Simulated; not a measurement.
# The band structure of Y2C(OH)2 MXene bilayer in an electric field

Y2C(OH)2 MXene bilayer, a = 3.519 Å in the plane. A PBEsol calculation by the program (a plane-wave cutoff of 420 eV and 18 × 18 × 1 k-points). The field stands at right angles to the layer. Each panel has its zero at its own valence-band top.

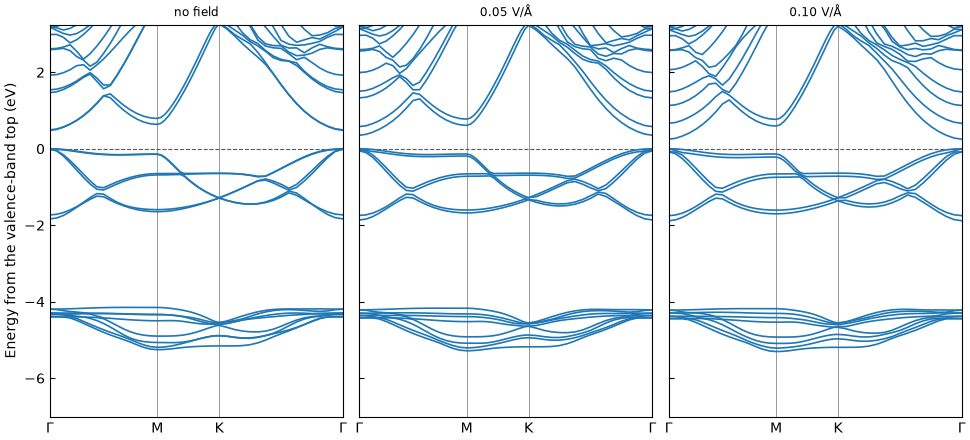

```
   field  gap on the path (eV)  smallest vertical gap (eV)  valence top  conduction bottom
no field                  0.48                        0.48            Γ                  Γ
0.05 V/Å                  0.35                        0.35            Γ                  Γ
0.10 V/Å                  0.25                        0.25            Γ                  Γ
```

The gap on this path is largest with no field, 0.48 eV, and smallest with 0.10 V/Å, 0.25 eV. Gaps from PBEsol tend to fall short of measured ones, often by a third or more.

Measured cost of the runs behind these results (PBEsol-D3(BJ), Y2H2CO2, 14 atoms, k-mesh 18×18×1, cutoff 420 eV), all on 4 threads of Arm Neoverse V2, shared host:

| run | runs | wall time |
| --- | --- | --- |
| SCF, bands and DOS | 1 | 76 s |
| SCF and bands | 2 | 53 to 54 s each |
